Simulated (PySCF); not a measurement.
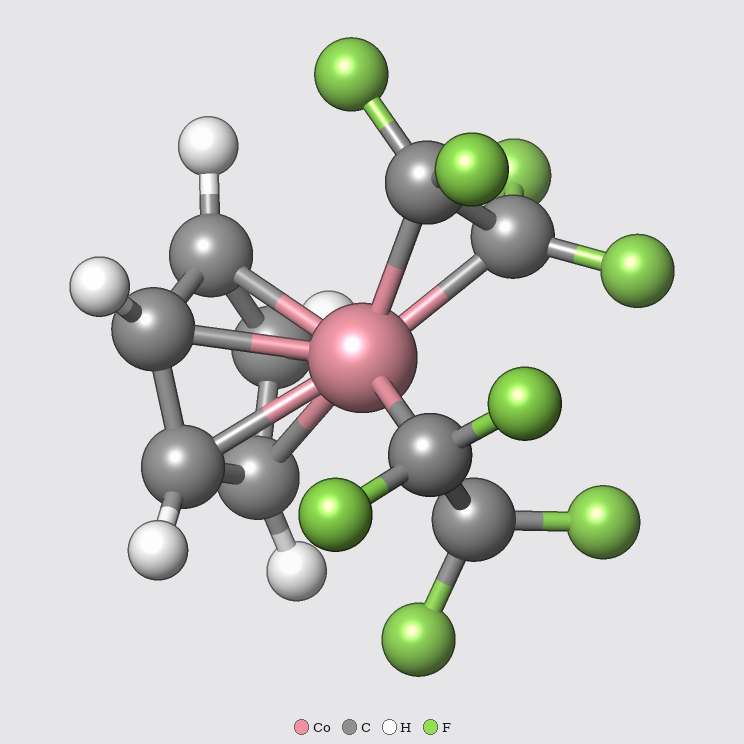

Charge 0, singlet. The geometry was computed by an optimisation with PBE0-D3(BJ)/def2-SVP. No frequency run is at hand to confirm it as a minimum.

**Describe the coordination sphere.**

Co binds 9 atoms: 9 C at 1.94–2.12 Å.

**What are the formal oxidation state of the metal and its number of d electrons?**

Co(I), d⁸, counting the ligands as closed-shell ions or neutral donors.

Timing: the PBE0-D3(BJ)/def2-SVP geometry optimisation behind this (23 atoms in its input) took 7.3 min of wall time on 2 threads of AMD EPYC 9R45, with a peak memory of 2.8 GiB. The host was shared with other jobs, which can slow a run.
